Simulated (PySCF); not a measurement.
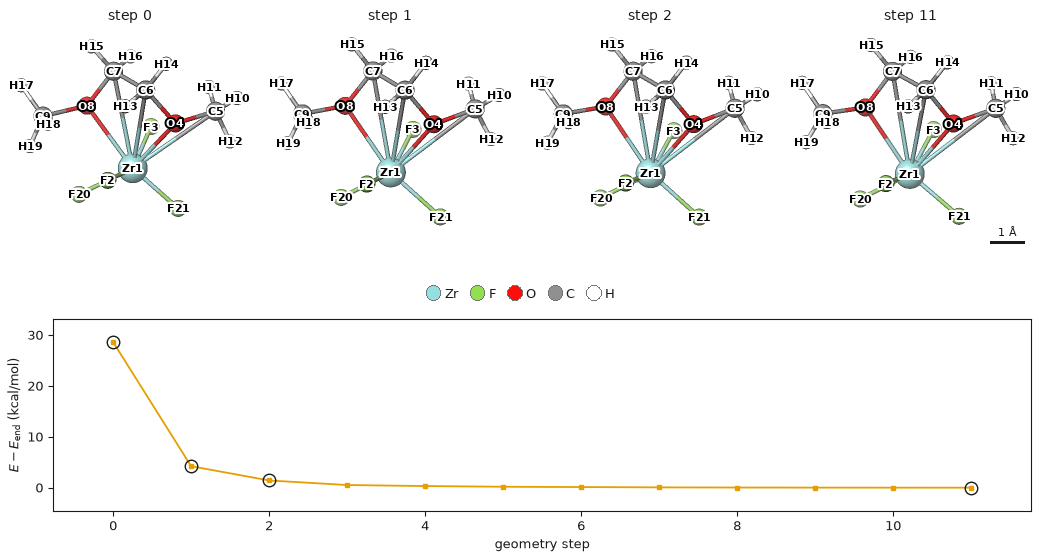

Frames of a relaxation of C4H10F4O2Zr, marked on the history of the run. A ball-and-stick model, seen at a tilt.

The start comes from GFN2-xTB. Its atoms were then displaced at random by about 0.03 Å.

These are results of PBE0-D3(BJ)/def2-SVP geometry optimisation, gas phase (PySCF), not measurements. 

> What happens along the run?

After 11 geometry steps the energy has fallen by 28.6 kcal/mol. Zr1 moves most after the best rigid fit: 0.24 Å. By element the largest moves are Zr 0.24 Å, F 0.23 Å, H 0.17 Å, O 0.13 Å, C 0.10 Å. Among the contacts that change: Zr1–C5 3.032 → 3.293 Å, Zr1–C6 2.953 → 3.194 Å, Zr1–C7 3.015 → 3.202 Å, Zr1–O4 2.249 → 2.383 Å. Bond angles that change, for instance: F3–Zr1–O4 84.0° → 76.0°, Zr1–O4–C5 109.9° → 117.7°, O4–C5–H10 102.3° → 109.5°. From step 0 to 1: F21 moves most (0.27 Å), energy −24.4 kcal/mol. From step 1 to 2: F2 moves most (0.07 Å), energy −2.81 kcal/mol. From step 2 to 11: F21 moves most (0.09 Å), energy −1.42 kcal/mol.

Timing: the PBE0-D3(BJ)/def2-SVP geometry optimisation behind this (21 atoms in its input) took 3.4 min on 2 threads of AMD EPYC 7B13, with a peak memory of 1.5 GiB. The host was shared with other jobs.
